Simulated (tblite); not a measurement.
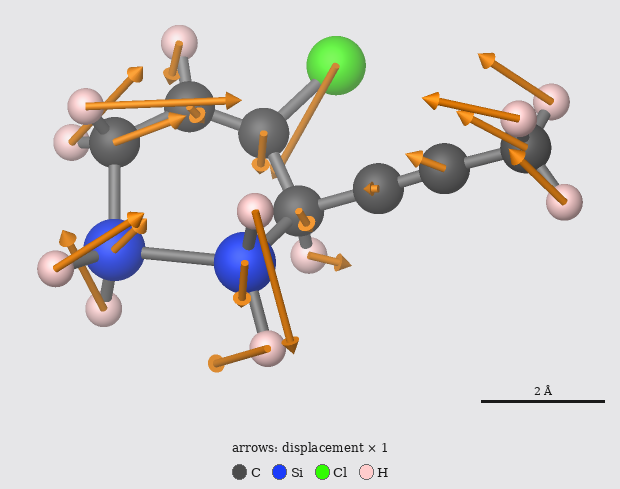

This is a relaxation of C₇H₁₁ClSi₂. The starting structure is drawn; orange arrows show the displacements, at their true length. The two geometries are superimposed by the best rigid fit.

Style: ball-and-stick. Shown at a tilt.

Computed with tblite, GFN2-xTB geometry optimisation, gas phase. 

What happened in the run?

After 216 geometry steps the energy has fallen by 93.8 kJ/mol. The largest move after the best rigid fit is that of the Cl atom, 2.77 Å. Largest moves by element: Cl 2.77 Å, H 2.71 Å, C 1.45 Å, Si 1.19 Å. Some distances before and after: C–Si 1.834 → 1.922 Å, C–Si 1.866 → 1.942 Å, C–H 1.138 → 1.081 Å, Si–Si 2.263 → 2.311 Å. Bond angles that change, for instance: Si–Si–H 108.4° → 118.2°, Si–C–C 119.5° → 110.0°, Si–C–H 103.1° → 111.9°. Among other motions, torsion angles change about C–Si by about 90°, C–C by about 85°, C–C by about 60°.

The GFN2-xTB geometry optimisation behind this (21 atoms in its input) took 4.7 s of wall time on one thread of Arm Neoverse N1, with a peak memory of 0.18 GiB. The host was shared with other jobs.
